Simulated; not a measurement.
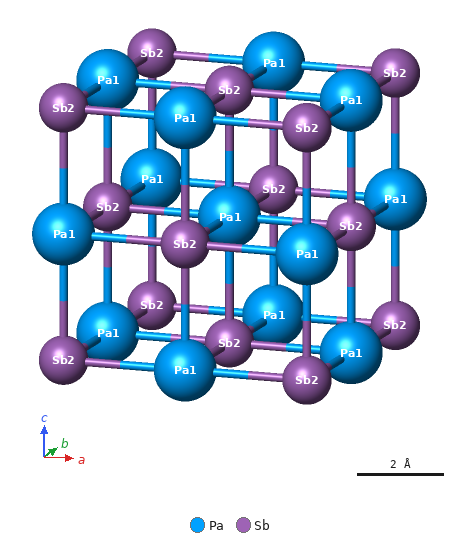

Figure 1. The structure (ball-and-stick view of the cell 4 times as large as that of the calculation, set on its symmetry axes, seen slightly off an axis; atoms are numbered from 1 in the order of the input). Near neighbours in the crystal (not all of them lie inside the picture): Pa has 6 Sb at 3.05 Å; Sb has 6 Pa at 3.05 Å.

## PaSb: single-point calculation (part 1 of 2)

PaSb (Fm-3m, 2 atoms in the cell), computed with DFT, PBEsol, plane waves, PAW, Ueff = 3 eV on Pa f, spin-polarised.

The structure was built on a prototype by a generator; it need not be a known phase. Figures and captions count atoms from 1; the log counts them from 0 in places.

Input file:
```yaml
crystal:
  lattice:
    - [0.0, 3.0451226426, 3.0451226426]
    - [3.0451226426, 0.0, 3.0451226426]
    - [3.0451226426, 3.0451226426, 0.0]
  atoms:
    - { symbol: Pa, position: [0.5, 0.5, 0.5], spin: 2.0 }
    - { symbol: Sb, position: [0.0, 0.0, 0.0], spin: 1.0 }
basis:
  ecutwfc: 420
  ecutrho_ratio: 4
kpoints:
  mp_grid: { grid: [5, 5, 5] }
hamiltonian:
  xc: pbesol
  hubbard: { sites: [{ species: Pa, l: f, u_eff: 3.0 }], double_counting: fll }
scf:
  occupations: { method: gaussian, width: 0.05 }
output:
  forces: true
  stress: true
  write_density: true
  write_potential: true
  elf: true
  volumetric_format: npy
magnetization:
  spin_polarized: true
```

Hardware: 4 threads of Arm Neoverse V2, 24 GiB of memory available, shared host.

Command:
```bash
dft run input.yaml --threads 4 --pin off --max-ram 4096MiB --backend cpu --events-out ev --progress --plain --runs-dir out
```

Output:
```
Pa: projections on atomic orbitals take those of the free atom [Xe 4f14 5d10] 5f2 6s2 6p6 6d1 7s2, of charge +0.00 (hamiltonian.pseudopotentials.projection_atoms); the dataset's partial waves leave at most 6.5e-5 of an orbital's norm unspanned inside its sphere
Sb: projections on atomic orbitals take those of the free atom [Kr] 4d10 5s2 5p3, of charge +0.00 (hamiltonian.pseudopotentials.projection_atoms); the dataset's partial waves leave at most 3.6e-6 of an orbital's norm unspanned inside its sphere
band count auto-derived: 24, from the close of a first SCF at 20 (N_el = 28.0; filled up to band 14; 20 by the electrons, moments and atoms)
Engine: dft, aarch64-unknown-linux-gnu
Pseudopotentials: kind: paw
Pseudopotential: Pa, paw, valence charge 13, recommended cutoff 420 eV (normal), Pa.paw
Pseudopotential: Sb, paw, valence charge 15, recommended cutoff 420 eV (normal), Sb.paw
Functional definition: PBEsol
  exchange = pbesol_x
  correlation = pbesol_c
Crystal: 2 atoms, lattice volume = 56.473 Å³
Basis set: ecut = 420 eV, 1067 PW (Γ), exchange–correlation on 60×60×60 points (8 copies of the dense FFT grid, shifted against one another)
Bands: 20, of which v1, the nominal top of the filled ones, is band 14 counted from 1 (13 counted from 0)
Symmetry: 48 space group operations
Space group: Fm-3m (ITA 225), of the structure as read, at distance tolerance 3.8e-5 Å
Magnetic group: BNS 225.116 (UNI 1618), of the structure as read, at distance tolerance 3.8e-5 Å
k-points: 10 of 125
Non-local potential: Pa, projectors of the file, l = 0: 3, l = 1: 2, l = 2: 2, l = 3: 3
Non-local potential: Sb, projectors of the file, l = 0: 2, l = 1: 2, l = 2: 2, l = 3: 2
PAW form: soft (Blöchl's): semilocal exchange-correlation on the pseudo side does not see the compensation charge
PAW frozen core: Pa, regenerated for the run's functional, and the local potential with it (the file was generated under x = pbe(κ = 0.804, μ = 0.2195149727645171), c = pbe(β = 0.06672455060314922))
PAW frozen core: Sb, regenerated for the run's functional, and the local potential with it (the file was generated under x = pbe(κ = 0.804, μ = 0.2195149727645171), c = pbe(β = 0.06672455060314922))
PAW one-centre angular grid: Pa, 590 points (default); XC on 64 Gauss nodes
PAW one-centre angular grid: Sb, 590 points (default); XC on 64 Gauss nodes
Initial density: superposition of atomic densities (chi_scale 0.1, normalization cell)
Starting moments: Σ|m| = 3 μB on 2 of 2 sites
Initial wavefunctions: pseudopotential atomic-orbital guess
Functional: x = pbesol(κ = 0.804, μ = 0.12345679012345678), c = pbesol(β = 0.046)
SCF iter   1: F=—  HF=-19873.834945 eV  |F-HF|=—  |Δ(HF+E_count)|=         —  Δρ=5.67e-2 (↑5.67e-2 ↓4.55e-2)  dr2=2.36e0  dr2_m=1.02e0  M=1.008 μB ∫|m|=1.008 μB  β_m=0.30  ethr=3.10e-3  ⟨swp⟩=5.7  Hψ=1928  notcnv=0
preconditioner: auto → none  [insulator: Δε(μ)=0.050 eV  Ē_g=5.725 eV  σ=0.050 eV  W_gap=0.52  n_scr=14 (ndim 8)  ℏωp=15.6 eV  f_vac=0.000  D(μ)=5.41/eV (n_scr^D=64)  ε∞_Penn≈8.4]
SCF iter   2: F=—  HF=-19873.577165 eV  |F-HF|=—  |Δ(HF+E_count)|=   2.58e-1  Δρ=3.33e-2 (↑3.33e-2 ↓2.98e-2)  dr2=1.79e-1  dr2_m=4.83e-1  M=1.232 μB ∫|m|=1.249 μB  β_m=0.30  ethr=3.10e-3  ⟨swp⟩=3.0  Hψ=918  notcnv=0  defer=22
SCF iter   3: F=—  HF=-19873.625631 eV  |F-HF|=—  |Δ(HF+E_count)|=   4.85e-2  Δρ=2.20e-2 (↑2.15e-2 ↓2.20e-2)  dr2=3.65e-2  dr2_m=2.31e-1  M=1.183 μB ∫|m|=1.195 μB  β_m=0.30  ethr=6.41e-4  ⟨swp⟩=2.9  Hψ=669  notcnv=0  defer=20
SCF iter   4: F=—  HF=-19873.670395 eV  |F-HF|=—  |Δ(HF+E_count)|=   4.48e-2  Δρ=1.59e-2 (↑1.44e-2 ↓1.59e-2)  dr2=8.03e-3  dr2_m=1.17e-1  M=1.184 μB ∫|m|=1.203 μB  β_m=0.30  ethr=1.30e-4  ⟨swp⟩=2.1  Hψ=742  notcnv=0  defer=20
SCF iter   5: F=—  HF=-19873.695911 eV  |F-HF|=—  |Δ(HF+E_count)|=   2.55e-2  Δρ=1.09e-2 (↑1.09e-2 ↓1.07e-2)  dr2=1.06e-2  dr2_m=5.90e-2  M=1.118 μB ∫|m|=1.138 μB  β_m=0.30  ethr=2.87e-5  ⟨swp⟩=2.3  Hψ=771  notcnv=0  defer=20
SCF iter   6: F=—  HF=-19873.711841 eV  |F-HF|=—  |Δ(HF+E_count)|=   1.59e-2  Δρ=7.66e-3 (↑7.66e-3 ↓7.56e-3)  dr2=4.88e-4  dr2_m=2.97e-2  M=1.116 μB ∫|m|=1.139 μB  β_m=0.30  ethr=2.87e-5  ⟨swp⟩=2.1  Hψ=558  notcnv=0  defer=20
SCF iter   7: F=—  HF=-19873.725332 eV  |F-HF|=—  |Δ(HF+E_count)|=   1.35e-2  Δρ=5.70e-3 (↑5.70e-3 ↓5.31e-3)  dr2=3.38e-4  dr2_m=1.54e-2  M=1.100 μB ∫|m|=1.125 μB  β_m=0.30  ethr=1.74e-6  ⟨swp⟩=2.2  Hψ=589  notcnv=0  defer=20
SCF iter   8: F=—  HF=-19873.737114 eV  |F-HF|=—  |Δ(HF+E_count)|=   1.18e-2  Δρ=4.27e-3 (↑4.27e-3 ↓3.83e-3)  dr2=2.63e-4  dr2_m=8.32e-3  M=1.092 μB ∫|m|=1.118 μB  β_m=0.30  ethr=1.21e-6  ⟨swp⟩=2.4  Hψ=570  notcnv=0  defer=20
Mixer restart at iter 8: flushing history
spin-set hold released at iteration 8 (site moments contracting): the magnetisation degrees of freedom join the quasi-Newton model from the next iteration; the mixer history was flushed
SCF iter   9: F=—  HF=-19873.749076 eV  |F-HF|=—  |Δ(HF+E_count)|=   1.20e-2  Δρ=4.23e-3 (↑4.23e-3 ↓2.70e-3)  dr2=2.98e-3  dr2_m=5.57e-3  M=1.093 μB ∫|m|=1.121 μB  β_m=0.65  ethr=9.40e-7  ⟨swp⟩=2.2  Hψ=589  notcnv=0  defer=20
SCF iter  10: F=—  HF=-19873.774769 eV  |F-HF|=—  |Δ(HF+E_count)|=   2.57e-2  Δρ=3.92e-3 (↑3.92e-3 ↓1.31e-3)  dr2=2.86e-3  dr2_m=3.18e-3  M=1.089 μB ∫|m|=1.120 μB  β_m=0.36  ethr=9.40e-7  ⟨swp⟩=2.8  Hψ=800  notcnv=0  defer=20
SCF iter  11: F=—  HF=-19873.805077 eV  |F-HF|=—  |Δ(HF+E_count)|=   3.03e-2  Δρ=6.16e-3 (↑6.16e-3 ↓1.16e-3)  dr2=2.26e-2  dr2_m=6.64e-3  M=1.179 μB ∫|m|=1.211 μB  β_m=0.57  ethr=9.40e-7  ⟨swp⟩=3.1  Hψ=904  notcnv=0  defer=16
SCF iter  12: F=—  HF=-19873.814404 eV  |F-HF|=—  |Δ(HF+E_count)|=   9.33e-3  Δρ=7.34e-4 (↑7.34e-4 ↓6.48e-4)  dr2=5.43e-5  dr2_m=2.14e-4  M=1.184 μB ∫|m|=1.220 μB  β_m=0.67  ethr=9.40e-7  ⟨swp⟩=3.5  Hψ=1044  notcnv=0  defer=16
SCF iter  13: F=—  HF=-19873.814645 eV  |F-HF|=—  |Δ(HF+E_count)|=   2.41e-4  Δρ=6.96e-4 (↑6.96e-4 ↓2.13e-4)  dr2=2.56e-4  dr2_m=1.02e-4  M=1.184 μB ∫|m|=1.222 μB  β_m=0.81  ethr=1.94e-7  ⟨swp⟩=2.1  Hψ=747  notcnv=0  defer=15
SCF iter  14: F=—  HF=-19873.814611 eV  |F-HF|=—  |Δ(HF+E_count)|=   3.39e-5  Δρ=2.58e-4 (↑2.58e-4 ↓1.09e-4)  dr2=1.94e-5  dr2_m=1.59e-5  M=1.184 μB ∫|m|=1.222 μB  β_m=0.70  ethr=1.94e-7  ⟨swp⟩=2.9  Hψ=628  notcnv=0  defer=15
SCF iter  15: F=—  HF=-19873.814642 eV  |F-HF|=—  |Δ(HF+E_count)|=   3.07e-5  Δρ=7.96e-5 (↑7.96e-5 ↓2.68e-5)  dr2=1.86e-6  dr2_m=1.14e-6  M=1.184 μB ∫|m|=1.223 μB  β_m=0.85  ethr=6.94e-8  ⟨swp⟩=2.0  Hψ=656  notcnv=0  defer=15
SCF iter  16: F=—  HF=-19873.814649 eV  |F-HF|=—  |Δ(HF+E_count)|=   7.09e-6  Δρ=4.81e-5 (↑4.81e-5 ↓1.82e-5)  dr2=4.49e-7  dr2_m=5.01e-7  M=1.184 μB ∫|m|=1.223 μB  β_m=0.75  ethr=6.65e-9  ⟨swp⟩=2.4  Hψ=686  notcnv=0  defer=15
SCF iter  17: F=—  HF=-19873.814653 eV  |F-HF|=—  |Δ(HF+E_count)|=   3.51e-6  Δρ=1.59e-5 (↑1.59e-5 ↓3.04e-6)  dr2=8.58e-8  dr2_m=4.13e-8  M=1.184 μB ∫|m|=1.223 μB  β_m=0.73  ethr=3.57e-10  ⟨swp⟩=6.0  Hψ=1988  notcnv=0
SCF iter  18: F=-19873.814653 eV  HF=-19873.814653 eV  |F-HF|=3.27e-9  |Δ(HF+E_count)|=   3.02e-7  Δρ=2.12e-6 (↑2.10e-6 ↓2.12e-6)  dr2=1.19e-10  dr2_m=2.27e-9  M=1.184 μB ∫|m|=1.223 μB  ethr=3.06e-10  ⟨swp⟩=5.1  Hψ=1747  notcnv=0
SCF 1, on 20 bands, converged in 18 iterations: F = -19873.814653 eV; the run's SCF on all bands comes behind
  greatest PAW one-centre occupation: 0.996 electrons in one spin orbital (limit 2), on the Sb atom at site 1 (counted from 0), in its partial waves of l = 2
The result of the SCF on 20 bands, without a stress, told ahead of the SCF on all bands, whose result is the run's:
SCF converged after 18 iterations
Magnetization: 1.1840 μB (14.5920 up, 13.4080 down)
Absolute magnetization: 1.2235 μB (∫|ρ↑−ρ↓|, with the PAW one-centre terms)
Spin contamination: 0.0380 ħ² per cell (⟨S²⟩ above its minimum at these occupations)
Per-site moments (μB) at R_I (Å): [(0.975278731903721, 1.2561130900725002), (-0.008707158669520121, 1.2561130900725002)]
Free energy (F): -19873.814653 eV
Harris-Foulkes:  -19873.814653 eV  (|F-HF|=3.27e-9)
Internal energy: -19873.810324 eV  (E = F + TS)
E sigma→0 (E₀):  -19873.812488 eV
Entropy (-TS):   -0.004329 eV (-2.165 meV/atom)
Fermi energy:    14.546748 eV
--- Per-component energies (eV) ---
  E_band       = -119.271816
  E_kinetic    = 456.801515
  E_local      = -1938.686052  (includes V_loc(G=0)·N_el)
  E_nonlocal   = 558.833909
  E_hartree    = 839.841195
  E_xc         = -371.557616
  E_vxc        = -275.495955  (∫ρ·V_xc dr)
  E_hubbard    = 1.579041  (on-site DFT+U / exact-exchange correction)
  E_vhub       = 0.869860  (the Hubbard potential's part of the band-sum identity)
  E_paw        = -16783.137541  (= ΣΔE_a)
  E_vpaw       = -601.277696  (= ΣTr[D̂ρ^β])
  E_aug_tail   = 0.000002  (compensation charges beyond the density's cutoff)
  E_ewald      = -2637.974396
  E_core_change = 0.489619  (= ΣΔE_core)
  E_smearing   = -0.004329  (= −TS)
  E_closure    = 0.000000  (closes the sum)
  Σ components = -19873.814653   (vs F -19873.814653, Δ=0.00e0)
--- Forces (eV/Å), atoms counted from 1 ---
  atom   1  Pa     0.00000000    -0.00000000    -0.00000000
  atom   2  Sb    -0.00000000     0.00000000    -0.00000000
  max |Σ_I F_I| component: 2.37e-29 eV/Å
--- Band table (eV; the first three rows and the last of 20) ---
  k-point 0 ↑: bands = ["-28.5689", "-14.1278", "-14.1278", "-14.0687", "-14.0687", "-14.0687", "-4.8641", "-4.8641", "-4.8641", "3.5646", "12.8390", "12.8390", "12.8390", "14.1726", "14.1726", "14.1726", "15.1982", "15.1982", "15.2529", "16.1251"]
  k-point 1 ↑: bands = ["-28.5634", "-14.1315", "-14.1315", "-14.0684", "-14.0671", "-14.0671", "-5.0659", "-4.8600", "-4.8600", "4.2274", "11.4230", "12.1007", "12.1007", "13.9731", "14.5066", "14.5066", "15.0734", "15.0734", "15.5689", "16.1344"]
  k-point 2 ↑: bands = ["-28.5544", "-14.1377", "-14.1377", "-14.0680", "-14.0643", "-14.0643", "-5.3597", "-4.8527", "-4.8527", "5.5903", "9.4177", "11.2591", "11.2591", "14.1997", "14.6672", "14.6672", "15.5509", "15.5509", "15.7533", "16.1496"]
  k-point 9 ↓: bands = ["-27.9904", "-14.1352", "-14.1256", "-14.0724", "-14.0693", "-14.0665", "-4.7631", "-4.6286", "-4.4998", "5.1570", "10.7610", "11.9175", "11.9834", "14.8276", "15.6390", "16.1509", "16.1750", "16.3768", "16.4679", "16.4728"]
Bands: 24, of which v1, the nominal top of the filled ones, is band 14 counted from 1 (13 counted from 0)
Initial density: handed on by an earlier stage of this run
Starting moments: Σ|m| = 3 μB on 2 of 2 sites; this step starts from the density that it was given
iter 1 solved again at ethr=1.63e-7 eV; its pass at ethr=3.10e-3 eV (dr2=4.56e-5 eV) is discarded
SCF iter   1: F=—  HF=-19873.814653 eV  |F-HF|=—  |Δ(HF+E_count)|=         —  Δρ=2.29e-6 (↑2.26e-6 ↓2.29e-6)  dr2=7.31e-10  dr2_m=2.34e-9  M=1.184 μB ∫|m|=1.223 μB  β_m=0.30  ethr=1.63e-7  ⟨swp⟩=3.1  Hψ=3494  notcnv=0
eigensolver tolerance schedule: the retry pair's looser diagonalisation over-reported the residual by 62462.49 of it (diagonalisation noise at an unbounded share of the residual, at the tolerance the schedule requests for it); recorded, not acted on — ethr = c·dr2/N_el stays at c = 1.0e-1
preconditioner: auto → Kerker (q_TF=auto, 2.427 Å⁻¹)  [metal: Δε(μ)=0.034 eV  Ē_g=5.803 eV  σ=0.050 eV  W_gap=0.36  n_scr=14 (ndim 8)  ℏωp=15.6 eV  f_vac=0.000  D(μ)=3.46/eV (n_scr^D=26)]
spin=Collinear: Kerker preconditioning applied to the charge; magnetization (m = ρ↑ − ρ↓) channel mixes plain (no charge-response kernel on spin).
SCF iter   2: F=-19873.814653 eV  HF=-19873.814653 eV  |F-HF|=1.75e-9  |Δ(HF+E_count)|=   6.19e-8  Δρ=1.55e-6 (↑1.52e-6 ↓1.55e-6)  dr2=1.14e-10  dr2_m=1.17e-9  M=1.184 μB ∫|m|=1.223 μB  ethr=2.61e-12  ⟨swp⟩=10.2  Hψ=2995  notcnv=0
SCF 2 converged in 2 iterations: F = -19873.814653 eV  dr2 = 1.14e-10
Symmetry: 16 space group operations
k-points: 18 of 125
Initial density: read from a saved state, or passed on in memory by an earlier SCF of this step, an earlier step, the calling program or the single point that the run made first
```

Run time: the run behind this (2 atoms in its input) took 22 s of wall time on 4 threads of Arm Neoverse V2. The machine was shared, and the program was a development build.
